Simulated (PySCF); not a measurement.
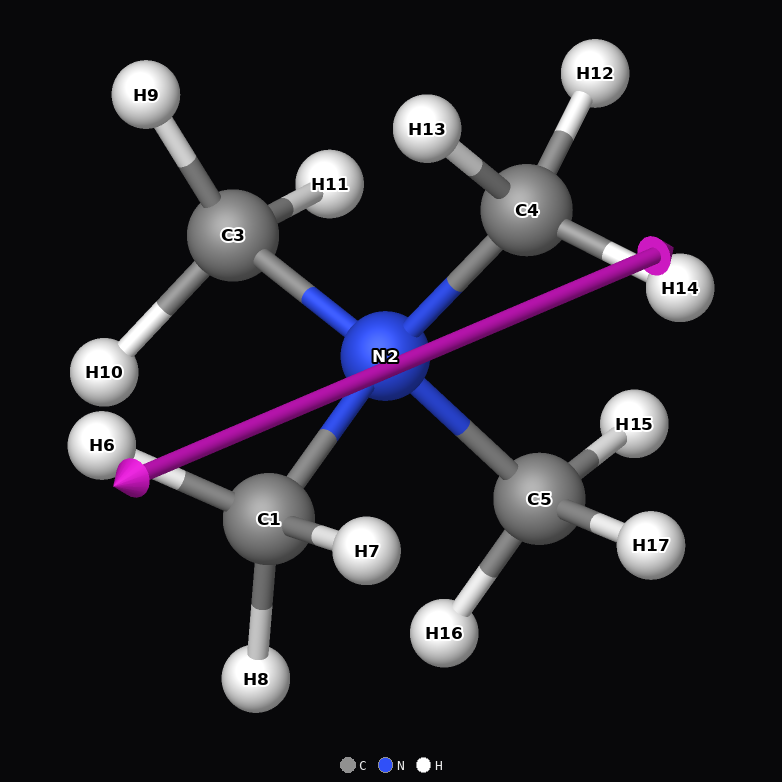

The double arrow shows the direction of the transition dipole to excited singlet state 4 (its length means nothing). Charge +1, singlet. Geometry: a distorted geometry made from a computed GFN2-xTB structure, not a minimum. Method: TDDFT B3LYP/def2-SVPD, vertical, gas phase, core orbitals frozen in the response (PySCF 2.14.0).

Where does the transition lie, and how strong is it?

9.81 eV (126 nm), oscillator strength 0.026, mainly HOMO−3 → LUMO (weight 0.92); transition dipole 0.84 D.

The TDDFT B3LYP/def2-SVPD run behind this (17 atoms in its input) needed 29 s (wall time) on one thread (processor not recorded).
